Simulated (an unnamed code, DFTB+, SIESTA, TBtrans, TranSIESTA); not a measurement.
**Green-function transport: H2 in line between two Pt chains (relaxed at zero bias, lead layers held)**

Aim: how much does the transmission of H2 in line between two Pt chains (relaxed at zero bias, lead layers held) hang on the level of theory, and what does each level cost? The current runs along the third cell vector; the first and last atoms are layers of the leads.

Main program and level: SIESTA 5.4.2, the unnamed code, TranSIESTA 5.4.2, TBtrans 5.4.2 and DFTB+ 25.1; PBE, numerical atomic orbitals (DZP), PseudoDojo norm-conserving files converted to PSML; other levels are named step by step, in the first sound run; inputs show where later runs differ.

## Step 1: The structure

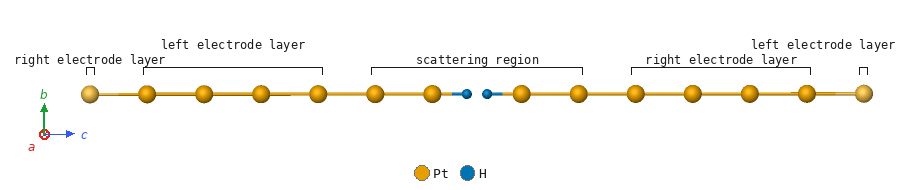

Start, viewed from the side, with the c axis across the page; platinum orange, hydrogen blue. Some periodic images of atoms are drawn too.

The cell holds 14 atoms: 12 Pt and 2 H. Its edges and angles: a = 9.000 Å, b = 9.000 Å, c = 30.156 Å, α = 90.0°, β = 90.0°, γ = 90.0°. Regions: left electrode layer, 4 atoms (4 Pt); scattering region, 6 atoms (4 Pt and 2 H); right electrode layer, 4 atoms (4 Pt). Vacuum lies along a and b. The structure's axis is c.

## Step 2: Relaxation with the leads held

The cell was put together by a script, and a conductance hangs on how the channel binds, so the channel relaxes first, in a cell of fixed length. The input lists the atoms that are held; the electrode layers are among them, since they must match the electrode run.

File RELAX.fdf:

```
SystemLabel RELAX
NumberOfAtoms 14
NumberOfSpecies 2
%block ChemicalSpeciesLabel
  1 78 Pt
  2 1 H
%endblock ChemicalSpeciesLabel
LatticeConstant 1.0 Ang
%block LatticeVectors
  9.000000 0.000000 0.000000
  0.000000 9.000000 0.000000
  0.000000 0.000000 30.155600
%endblock LatticeVectors
AtomicCoordinatesFormat Ang
%block AtomicCoordinatesAndAtomicSpecies
  4.500000 4.500000 1.200000 1
  4.500000 4.500000 3.600000 1
  4.500000 4.500000 6.000000 1
  4.500000 4.500000 8.400000 1
  4.500000 4.500000 10.800000 1
  4.500000 4.500000 13.200000 1
  4.500000 4.500000 14.652800 2
  4.500000 4.500000 15.502800 2
  4.500000 4.500000 16.955600 1
  4.500000 4.500000 19.355600 1
  4.500000 4.500000 21.755600 1
  4.500000 4.500000 24.155600 1
  4.500000 4.500000 26.555600 1
  4.500000 4.500000 28.955600 1
%endblock AtomicCoordinatesAndAtomicSpecies
XC.Functional GGA
XC.Authors PBE
PAO.BasisSize DZP
PAO.EnergyShift 0.01 Ry
PAO.SplitNorm 0.15
Mesh.Cutoff 300 Ry
ElectronicTemperature 800 K
Spin non-polarized
MaxSCFIterations 100
SCF.MustConverge false
SCF.DM.Tolerance 0.0002
SCF.H.Tolerance 0.002 eV
SCF.Mixer.Method Pulay
SCF.Mixer.Weight 0.1
SCF.Mixer.History 10
WriteMullikenPop 1
%block kgrid.MonkhorstPack
  1 0 0 0.0
  0 1 0 0.0
  0 0 3 0.0
%endblock kgrid.MonkhorstPack
MD.TypeOfRun Broyden
MD.Steps 40
MD.MaxForceTol 0.05 eV/Ang
MD.MaxDispl 0.15 Ang
Geometry.Must.Converge false
WriteForces true
WriteMDXmol true
%block Geometry.Constraints
  atom [1 -- 4]
  atom [11 -- 14]
%endblock Geometry.Constraints
```

Command:

```
$ OMP_NUM_THREADS=1 siesta RELAX.fdf > relax.out
```

The program printed:

```text
[set-up: chosen lines alone; mixer, timer, moment and ruler lines and repeats of a warning are left out throughout]
                           *  WELCOME TO SIESTA  *
reinit: Reading from file RELAX.fdf
reinit: System Label: RELAX
Semicore shell(s) with  8 electrons included in the valence for Pt
%block PAO.Basis                 # Define Basis set
# WARNING: This information might be incomplete!
Pt                    5                    # Species label, number of l-shells
 n=5   0   1                         # n, l, Nzeta
   2.496
   1.000
 n=6   0   2                         # n, l, Nzeta
   6.393      4.658
   1.000      1.000
 n=5   1   1                         # n, l, Nzeta
   2.949
   1.000
 n=6   1   1                         # n, l, Nzeta
   6.393
   1.000
 n=5   2   2                         # n, l, Nzeta
   4.859      3.270
   1.000      1.000
H                     1                    # Species label, number of l-shells
 n=1   0   2 P   1                   # n, l, Nzeta, Polarization, NzetaPol
   5.233      3.529
   1.000      1.000
%endblock PAO.Basis
siesta: System type = chain
initatomlists: Number of atoms, orbitals, and projectors:     14   238   394
redata: Spin configuration                          = none
redata: Mesh Cutoff                                 =   300.0000 Ry
redata: Max. number of SCF Iter                     =      100
Total number of electrons:   218.000000
siesta: k-grid: Number of k-points = 2
  [ 1 -- 4 ]
  [ 11 -- 14 ]
                        Begin Broyden opt. move =      0
Attempting to read DM from file... Failed...
InitMesh: MESH = 96 x 96 x 320 = 2949120
InitMesh: Mesh cutoff (required, used) =   300.000   311.219 Ry
[...]
iscf     Eharris(eV)        E_KS(eV)     FreeEng(eV)     dDmax    Ef(eV) dHmax(eV)
   scf:    1   -42365.942860   -42539.388014   -42539.772340  2.007373 -1.645608 26.826685
   scf:    2   -41208.474173   -42166.130179   -42166.473069  2.358216 -2.063743100.104251
   scf:    3   -42399.202158   -42573.032496   -42573.334702  2.079579 -2.703229 22.756834
   scf:    4   -42587.845069   -42603.082274   -42603.429045  1.035856 -4.599706 10.920816
   scf:    5   -42608.449183   -42613.744147   -42614.128927  0.367135 -4.991426  3.948538
   scf:    6   -42614.764969   -42614.602950   -42614.977567  0.075972 -5.061496  1.546907
   scf:    7   -42611.474079   -42613.811537   -42614.247515  0.073194 -5.111342  3.646221
   scf:    8   -42614.592367   -42614.232325   -42614.668326  0.014490 -5.103988  2.720111
   scf:    9   -42614.256056   -42614.721794   -42615.172842  0.059463 -5.076652  1.068076
   scf:   10   -42614.513499   -42614.631531   -42615.094330  0.017209 -5.072242  1.501757
   scf:   11   -42614.172751   -42614.648959   -42615.143958  0.042417 -5.086615  1.205431
   scf:   12   -42614.782038   -42614.728206   -42615.221918  0.008702 -5.083384  0.614076
[... 72 or more further cycles, with the geometry moves between them ...]
   scf:   12   -42615.566464   -42615.566491   -42616.026542  0.000062 -5.048119  0.001960
SCF Convergence by DM+H criterion
max |DM_out - DM_in|         :     0.0000618028
max |H_out - H_in|      (eV) :     0.0019600713
SCF cycle converged after 12 iterations
[...]
siesta: E_KS(eV) =           -42615.5665
[...]
Max    0.141808    constrained
[...]
Begin Broyden opt. move =      5
[...]
InitMesh: MESH = 96 x 96 x 320 = 2949120
InitMesh: Mesh cutoff (required, used) =   300.000   311.219 Ry
[...]
iscf     Eharris(eV)        E_KS(eV)     FreeEng(eV)     dDmax    Ef(eV) dHmax(eV)
   scf:    1   -42615.473699   -42615.528740   -42615.985315  0.011960 -5.045400  0.679522
   scf:    2   -41969.321026   -42401.122773   -42401.632503  0.558667 -4.848006 59.600262
   scf:    3   -42618.516585   -42615.560356   -42616.015858  0.556958 -5.048358  0.348848
   scf:    4   -42615.566161   -42615.568308   -42616.026789  0.008280 -5.046944  0.073983
   scf:    5   -42615.565614   -42615.567959   -42616.026009  0.003334 -5.046910  0.135318
   scf:    6   -42615.568882   -42615.569029   -42616.027066  0.002228 -5.046911  0.043864
   scf:    7   -42615.568421   -42615.568786   -42616.027121  0.001010 -5.046849  0.025094
   scf:    8   -42615.568560   -42615.568696   -42616.027157  0.000489 -5.046827  0.014379
   scf:    9   -42615.568624   -42615.568666   -42616.027175  0.000279 -5.046875  0.004134
   scf:   10   -42615.568539   -42615.568603   -42616.027177  0.000086 -5.046877  0.002702
   scf:   11   -42615.568506   -42615.568555   -42616.027177  0.000046 -5.046877  0.001920
SCF Convergence by DM+H criterion
max |DM_out - DM_in|         :     0.0000463309
max |H_out - H_in|      (eV) :     0.0019197793
SCF cycle converged after 11 iterations
[...]
siesta: E_KS(eV) =           -42615.5686
[...]
Max    0.031151    constrained
[...]
outcoor: Relaxed atomic coordinates (Ang):
[...]
siesta: Final energy (eV):
siesta:  Band Struct. =   -7376.927281
siesta:       Kinetic =   12260.138196
siesta:       Hartree =   31191.896398
siesta:         Edftu =       0.000000
siesta:       Eso     =       0.000000
siesta:    Ext. field =       0.000000
siesta:         Exch. =   -7304.753582
siesta:         Corr. =    -455.441922
siesta:     Bulk bias =       0.000000
siesta:   Exch.-corr. =   -7760.195505
siesta:  Ion-electron =  -76461.493593
siesta:       Ion-ion =   -1845.914051
siesta:       Ekinion =       0.000000
siesta: D3 dispersion =       0.000000
siesta:         Total =  -42615.568555
siesta:         Fermi =      -5.046877
siesta: Atomic forces (eV/Ang):
siesta:      1    0.000000   -0.000000   -0.018541
siesta:      2   -0.000000    0.000000    0.103042
siesta:      3    0.000000    0.000000    0.295635
siesta:      4    0.000000   -0.000000   -2.129739
siesta:      5    0.000000   -0.000000    0.005458
siesta:      6    0.000000   -0.000000    0.003684
siesta:      7    0.000000    0.000000    0.031087
siesta:      8   -0.000000   -0.000000   -0.031151
siesta:      9   -0.000000    0.000000   -0.004174
siesta:     10    0.000000   -0.000000   -0.004347
siesta:     11    0.000000   -0.000000    2.129147
siesta:     12   -0.000000    0.000000   -0.295690
siesta:     13    0.000000   -0.000000   -0.103022
siesta:     14   -0.000000    0.000000    0.018616
siesta: ----------------------------------------
siesta:    Tot    0.000000   -0.000000    0.000005
[...]
WARNING: BASIS_ENTHALPY and BASIS_HARRIS_ENTHALPY files are deprecated. They will be removed in future releases.
[...]
Mulliken Atomic Populations:
Atom #   charge [q] valence [e]  Species
     1    -0.001591   18.001591  Pt
     2    -0.003528   18.003528  Pt
     3     0.010763   17.989237  Pt
     4    -0.003631   18.003631  Pt
     5    -0.000368   18.000368  Pt
     6     0.163277   17.836723  Pt
     7    -0.164905    1.164905  H
     8    -0.164904    1.164904  H
     9     0.163251   17.836749  Pt
    10    -0.000363   18.000363  Pt
    11    -0.003620   18.003620  Pt
    12     0.010757   17.989243  Pt
    13    -0.003541   18.003541  Pt
    14    -0.001598   18.001598  Pt
--------------------
 Total    -0.000000
[...]
InitMesh               6       0.028       0.168     0.10
[...]
Job completed
Job completed
```

Wall time 2.9 min (1 MPI rank of Intel Xeon 6975P-C (Granite Rapids), shared host); peak memory 0.57 GiB.

Step by step:

```csv
step,energy less that of the first step (eV)
1,0.0000
2,-0.4651
3,-0.6268
4,-0.8033
5,-0.8105
```

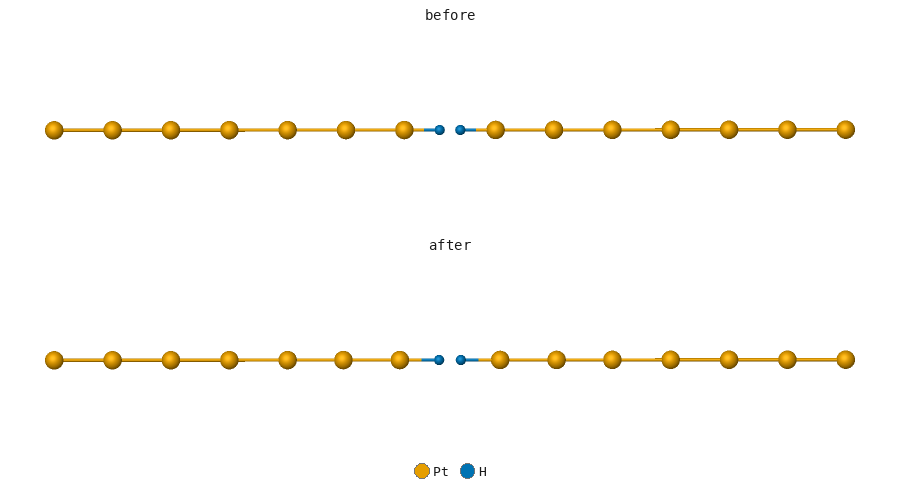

The structure before and after the relaxation, drawn at the same scale.

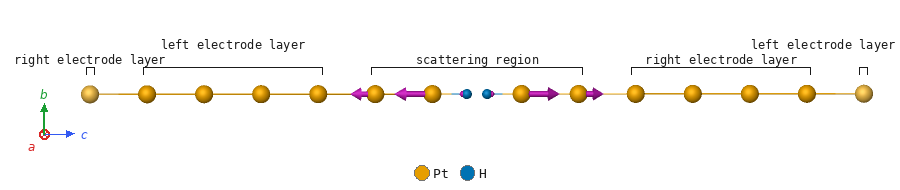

Displacements in the relaxation, exaggerated; the longest in the cell stands for 0.19 Å. Some periodic images of atoms are drawn too.

The atoms that moved most (Å):

```csv
atom,dx,dy,dz,length
Pt6,0.000,0.000,-0.186,0.186
Pt9,0.000,0.000,0.186,0.186
Pt5,0.000,0.000,-0.107,0.107
Pt10,0.000,0.000,0.107,0.107
H7,0.000,0.000,-0.022,0.022
H8,0.000,0.000,0.022,0.022
```

This step gave:

| Quantity | Value |
| --- | --- |
| free energy | -42616.0272 eV |
| Fermi energy | -5.047 eV |
| orbitals | 238 |
| largest force component on a free atom | 0.03115 eV/Å |
| geometry steps | 6 |

The path lists 5 of the run's 6 geometries; the energy of the last one is missing from the table. From the first geometry to the last the energy changes by -0.813 eV.

(Continued in part 2 of 5.)

[Logs are printed without paths, hosts, clocks, repeated set-up lines and the standing remarks that a program may print on its own settings, such as how far it seeks lower states.]

[Hosts, paths, dates, database ids (printed as entryN), source tags and the programs' standing remarks are cut or masked in the printed files.]

[The hand estimate by Mott's formula is printed only where it lies within 25 % of the full integral.]
